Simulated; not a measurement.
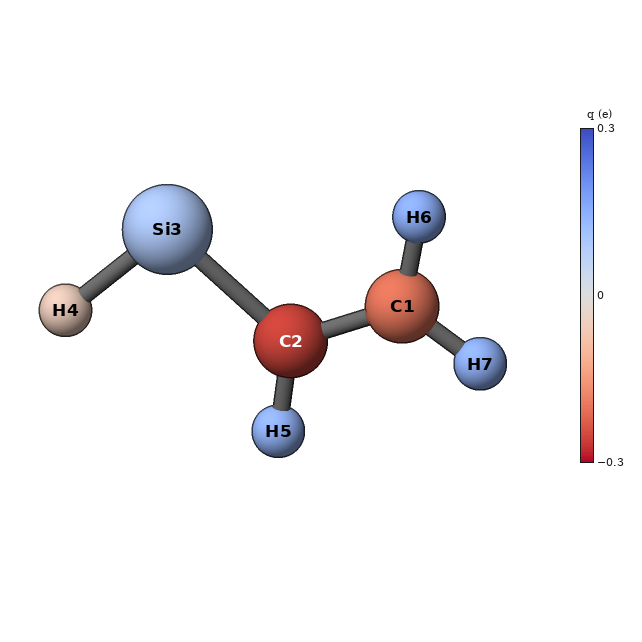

Atoms are coloured by their Mulliken charges. The geometry was computed by an optimisation with PBE0-D4/def2-TZVP. No frequency run is at hand to confirm it as a minimum. Method: RKS PBE0-D4/def2-TZVP.

Give the Mulliken charges atom by atom.

```tsv
atom	value (e)
C1	−0.19
C2	−0.25
Si3	0.09
H4	−0.05
H5	0.13
H6	0.14
H7	0.13
```

Mulliken values depend strongly on the basis set and can even reverse the polarity of a bond.

Timing: the PBE0-D4/def2-TZVP run behind this (7 atoms in its input) took 19 s of wall time on 2 threads of Arm Neoverse V2. The host was shared, so the time is rough. The program was a development build.
